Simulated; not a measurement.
# CH7FOSi2: vertical spin-state energies

Wanted for CH7FOSi2: vertical spin-state energies.

All numbers are computed with an electronic-structure code through its Python package. Level of theory: PBE/6-31G*.

**1. The system**

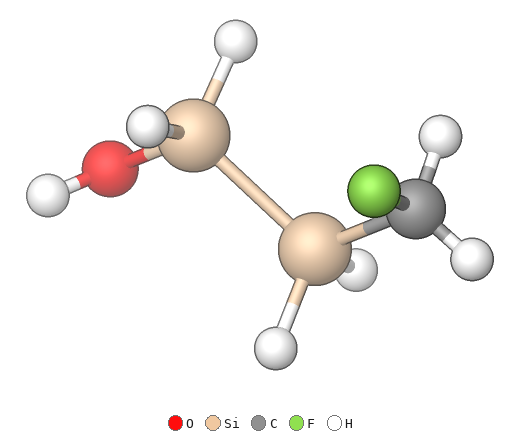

The starting structure, viewed from a chosen angle; oxygen red, silicon light orange, carbon grey, fluorine green, hydrogen white.

No structure file is read: the coordinates are typed or built in the script.

**2. The script**

File ch7fosi2.py:

```python
import logging
import sys

import dft as az

logging.basicConfig(stream=sys.stdout, format="[%(levelname)s] %(message)s")
log = logging.getLogger("ch7fosi2")
log.setLevel(logging.INFO)


def main() -> None:
    geometry_ang = [
        ("O", [-2.2345, -0.6982, 1.5377]),
        ("Si", [-1.4794, -0.1446, 0.1647]),
        ("Si", [0.7818, -0.2252, 0.4442]),
        ("C", [1.6744, 0.2596, -1.138]),
        ("F", [1.2206, 1.5054, -1.4898]),
        ("H", [-2.6375, 0.0614, 2.0975]),
        ("H", [-1.847, -1.0096, -0.9646]),
        ("H", [-1.8891, 1.2614, -0.1112]),
        ("H", [1.2412, -1.5877, 0.8851]),
        ("H", [1.2325, 0.6812, 1.5919]),
        ("H", [1.3031, -0.4126, -1.9354]),
        ("H", [2.7109, 0.2536, -1.0482]),
    ]
    mol = az.Crystal.molecule()
    for symbol, xyz in geometry_ang:
        mol = mol.atom(symbol, xyz)

    job = (
        mol.calculation()
        .basis(gaussian="6-31G*")
        .functional("pbe")
    )
    found = {}
    for unpaired in [0, 2, 4]:
        rep = job.spin("collinear", total=unpaired).run(threads=1, backend="cpu").report
        s = unpaired / 2
        found[unpaired] = rep["free_energy_ev"]
        log.info(f"2S+1 = {unpaired + 1}: E = {found[unpaired]:.5f} eV, <S^2> = {abs(rep['mean_field']['state']['spin_squared']):.3f} (pure state {s * (s + 1):.2f})")
    lowest = min(found, key=found.get)
    for unpaired, e in found.items():
        log.info(f"multiplicity {unpaired + 1}: {96.485332 * (e - found[lowest]):.1f} kJ/mol above the lowest")


if __name__ == "__main__":
    main()
```

**3. What the engine is handed**

The package turns the script's settings into the engine's input (first run):

```yaml
crystal:
  periodic: [false, false, false]
  atoms:
    - { symbol: O, position_ang: [-2.2345, -0.6982, 1.5377] }
    - { symbol: Si, position_ang: [-1.4794, -0.1446, 0.1647] }
    - { symbol: Si, position_ang: [0.7818, -0.2252, 0.4442] }
    - { symbol: C, position_ang: [1.6744, 0.2596, -1.138] }
    - { symbol: F, position_ang: [1.2206, 1.5054, -1.4898] }
    - { symbol: H, position_ang: [-2.6375, 0.0614, 2.0975] }
    - { symbol: H, position_ang: [-1.847, -1.0096, -0.9646] }
    - { symbol: H, position_ang: [-1.8891, 1.2614, -0.1112] }
    - { symbol: H, position_ang: [1.2412, -1.5877, 0.8851] }
    - { symbol: H, position_ang: [1.2325, 0.6812, 1.5919] }
    - { symbol: H, position_ang: [1.3031, -0.4126, -1.9354] }
    - { symbol: H, position_ang: [2.7109, 0.2536, -1.0482] }
basis:
  gaussian:
    orbitals: "6-31G*"
hamiltonian:
  xc: pbe
magnetization:
  spin_polarized: true
  initial_magnetization: 0.0
```

**4. Launch**

The run is started by

```console
> python ch7fosi2.py
```

What it wrote:

```text
[INFO] 2S+1 = 1: E = -21654.38742 eV, <S^2> = 0.000 (pure state 0.00)
[INFO] 2S+1 = 3: E = -21649.55618 eV, <S^2> = 2.002 (pure state 2.00)
[INFO] 2S+1 = 5: E = -21642.97160 eV, <S^2> = 6.003 (pure state 6.00)
[INFO] multiplicity 1: 0.0 kJ/mol above the lowest
[INFO] multiplicity 3: 466.1 kJ/mol above the lowest
[INFO] multiplicity 5: 1101.5 kJ/mol above the lowest
```

Run time: 42 s. Hardware: 1 thread of Arm Neoverse V1, shared host; peak memory 0.24 GiB.

**5. What changed from run to run**

The engine's inputs for the other runs:

Run 2, against run 1:

```diff
@@ -23 +23 @@
-  initial_magnetization: 0.0
+  initial_magnetization: 2.0
```

Run 3, against run 1:

```diff
@@ -23 +23 @@
-  initial_magnetization: 0.0
+  initial_magnetization: 4.0
```

**6. Run by run**

One row for each of the 3 runs:

| run | 2S+1 | energy from run 1 (eV) | <S²> | SCF cycles | CPU time (s) |
| --- | --- | --- | --- | --- | --- |
| 1 | 1 | 0.0000 | 0.00 | 18 | 6.3 |
| 2 | 3 | 4.8312 | 2.00 | 45 | 11 |
| 3 | 5 | 11.4158 | 6.00 | 112 | 24 |

**7. Summary of results**

| quantity | value |
| --- | --- |
| runs compared | 3 |
| lowest | run 1 (2S+1 = 1) |
| next above it by | 4.831 eV |

In words: In order: multiplicity 1 (+0.00 eV), multiplicity 3 (+4.83 eV) and multiplicity 5 (+11.42 eV), all at the one geometry. The geometry is a force-field or estimated start, not a minimum of this method, and the basis set is short of its limit. All parts are taken at fixed geometry, without zero-point energy.
